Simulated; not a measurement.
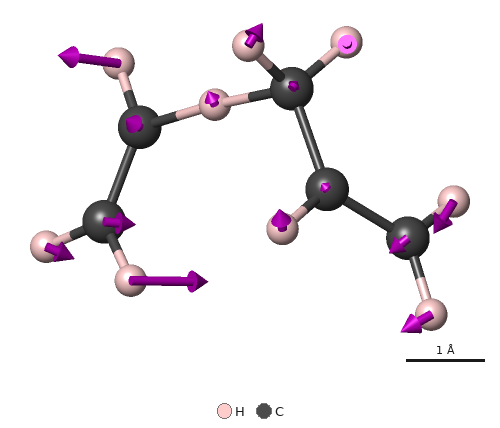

A constrained relaxation of C$_{5}$H$_{9}$ (multiplicity 2). The starting structure is drawn; purple arrows show the displacements, magnified 2 times. The two geometries are superimposed by the best rigid fit.

A ball-and-stick model, seen from a free direction.

The reaction that was planned forms H1–C5 and breaks H1–C2 (atoms numbered from 1 in input order).

Theory: UKS PBE0-D4/def2-SVP. Set-up: held fixed: the distance between atoms 1 (H) and 5 (C), the distance between atoms 1 (H) and 2 (C), counting from 1; force threshold 0.08 eV/Å; at most 120 steps.

Q: Atoms of which element are displaced furthest, and by how much?

A: Hydrogen: up to 0.57 Å, against 0.22 Å for carbon.

Q: What happened in the run?

A: The optimiser took 9 steps. The largest move after the best rigid fit is that of an H atom, 0.57 Å. By element the largest moves are H 0.57 Å, C 0.22 Å. Among the contacts that change: C–H 1.075 → 1.096 Å, C–C 1.305 → 1.323 Å, C–C 1.342 → 1.356 Å, C–C 1.432 → 1.437 Å. Among the angles between lasting bonds that change: C–H–C 176.4° → 173.0°, H–C–H 100.0° → 97.3°, H–C–H 100.9° → 98.3°.

Timing: the PBE0-D4/def2-SVP run behind this (14 atoms in its input) took 44 s (wall time) on one NVIDIA H100 GPU, with 2 threads (processor not recorded). The GPU was shared with other jobs. The program was a development build.
